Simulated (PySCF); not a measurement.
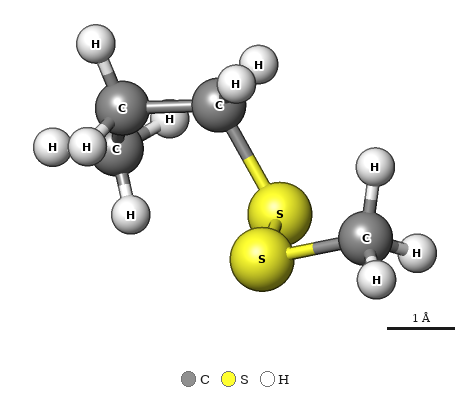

The structure as given in the input (ball-and-stick view, seen at a tilt).

## C4H10S2: NMR shielding calculation

System: C4H10S2 (methyl propyl disulfide), SMILES CCCSSC.
Method: GIAO KT3/pcSseg-1 NMR shielding, non-relativistic, gas phase (PySCF 2.14.0).

The geometry comes from this level: GFN2-xTB, MD frame at 3724.5 fs, 600 K. Figures and captions count atoms from 1; the log counts them from 0 in places.

**The input**
```
{"job": {"kind": "nmr", "xc": "KT3", "basis": "pcSseg-1", "pop": false}, "charge": 0, "multiplicity": 1}
C      2.834490    -1.930934     2.408966
C      2.156508    -0.615315     2.318472
C      2.981299     0.299879     1.434457
S      4.790395     0.538123     1.942389
S      4.708256     2.151546     3.134480
C      5.308913     3.544780     2.127530
H      3.661836    -1.721407     3.000585
H      3.173089    -2.249401     1.358583
H      2.278632    -2.657888     2.913535
H      2.073261    -0.137103     3.289555
H      1.134020    -0.487721     1.993607
H      3.098113    -0.191082     0.380246
H      2.710514     1.333914     1.328547
H      5.690705     4.354652     2.690459
H      4.591284     3.768927     1.328601
H      6.139147     3.133384     1.545933
```

The first line tells a small driver script what to run in PySCF; the rest is the geometry in Å.

Run on 1 CPU thread, shared host.

Run as:
```bash
OMP_NUM_THREADS=1 python <driver script> task.json out
```

**What the program printed**
```
coarse grid: 13792 points
cycle   1  E = -962.8600608459  dE =  3.676e-01  |g| = 5.058e-01  |ddm| = 3.580e+00
cycle   2  E = -962.7938180854  dE =  6.624e-02  |g| = 7.042e-01  |ddm| = 1.230e+00
cycle   3  E = -962.9293852331  dE = -1.356e-01  |g| = 9.706e-02  |ddm| = 7.394e-01
cycle   4  E = -962.9315640335  dE = -2.179e-03  |g| = 3.591e-02  |ddm| = 1.796e-01
cycle   5  E = -962.9319265251  dE = -3.625e-04  |g| = 7.693e-03  |ddm| = 4.863e-02
cycle   6  E = -962.9319394864  dE = -1.296e-05  |g| = 3.056e-03  |ddm| = 9.734e-03
cycle   7  E = -962.9319419872  dE = -2.501e-06  |g| = 5.925e-04  |ddm| = 3.907e-03
final grid: 122048 points
cycle   8  E = -962.9835256585  dE = -2.122e-04  |g| = 8.727e-03  |ddm| = 4.118e-02
cycle   9  E = -962.9835226036  dE =  3.055e-06  |g| = 5.940e-03  |ddm| = 8.663e-03
cycle  10  E = -962.9835262431  dE = -3.639e-06  |g| = 3.955e-03  |ddm| = 9.758e-03
cycle  11  E = -962.9835306915  dE = -4.448e-06  |g| = 4.499e-04  |ddm| = 4.768e-03
cycle  12  E = -962.9835307532  dE = -6.174e-08  |g| = 6.096e-05  |ddm| = 6.953e-04
cycle  13  E = -962.9835307538  dE = -5.807e-10  |g| = 3.518e-05  |ddm| = 1.097e-04
cycle  14  E = -962.9835307541  dE = -3.381e-10  |g| = 8.841e-06  |ddm| = 5.469e-05
```

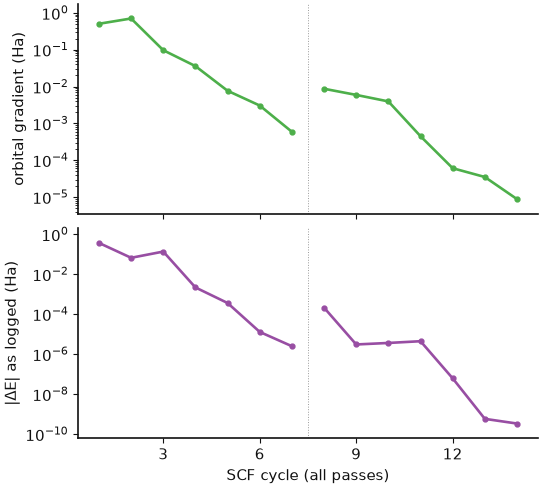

Convergence of the self-consistent field: orbital gradient and size of the energy change against the SCF cycle. The dotted line marks the change from a coarse to the final integration grid. The first 7 cycles use a coarse grid, the final grid takes over at cycle 8, and the field converges after 14 cycles in all.

```
converged SCF energy = -962.9835307541

GIAO shielding tensors (ppm)
atom      isotropic    diamagn.    paramagn.     s11        s22        s33       span
  0 C      171.489     244.756     -73.267    150.590    177.207    186.672     36.082
  1 C      163.100     247.411     -84.310    151.463    161.593    176.245     24.782
  2 C      118.521     245.888    -127.367    103.458    114.214    137.890     34.433
  3 S      427.958    1055.376    -627.418    248.217    424.193    611.464    363.247
  4 S      479.059    1057.150    -578.091    295.762    462.220    679.196    383.434
  5 C      157.989     254.741     -96.752    122.176    157.765    194.026     71.850
  6 H       30.734      28.384       2.351     25.086     32.495     34.622      9.536
  7 H       30.198      28.435       1.763     25.833     28.898     35.861     10.028
  8 H       31.511      30.001       1.510     26.972     28.461     39.099     12.127
  9 H       30.477      30.759      -0.283     26.587     29.578     35.266      8.679
 10 H       30.327      36.667      -6.340     25.210     28.008     37.765     12.555
 11 H       27.482      31.108      -3.626     22.195     26.928     33.323     11.128
 12 H       28.886      33.396      -4.510     22.514     31.139     33.006     10.493
 13 H       30.387      27.629       2.758     25.505     26.605     39.053     13.548
 14 H       29.017      33.507      -4.490     23.976     27.844     35.231     11.255
 15 H       29.890      27.973       1.917     25.379     28.714     35.578     10.199
```

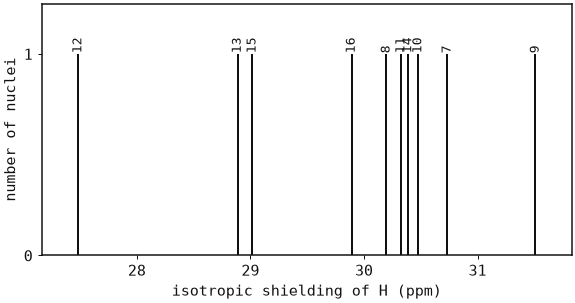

Isotropic shieldings of the hydrogen nuclei in this fixed geometry, labelled by atom number; shielding grows to the right, so chemical shift grows to the left. The least shielded is H12 (27.5 ppm), the most shielded H9 (31.5 ppm).

**Results in brief**

| quantity | value |
| --- | --- |
| outcome | converged |
| total energy | −962.983531 hartree |
| HOMO | −5.38 eV |
| LUMO | −1.07 eV |
| dipole moment | 1.60 D |
| isotropic shielding, C | 118.5 to 171.5 ppm |
| isotropic shielding, S | 428.0 to 479.1 ppm |
| isotropic shielding, H | 27.5 to 31.5 ppm |
| wall time | 24 s |
| peak memory | 0.65 GiB |

Hardware used: one thread of AMD EPYC 7B13. The machine was shared with other jobs.
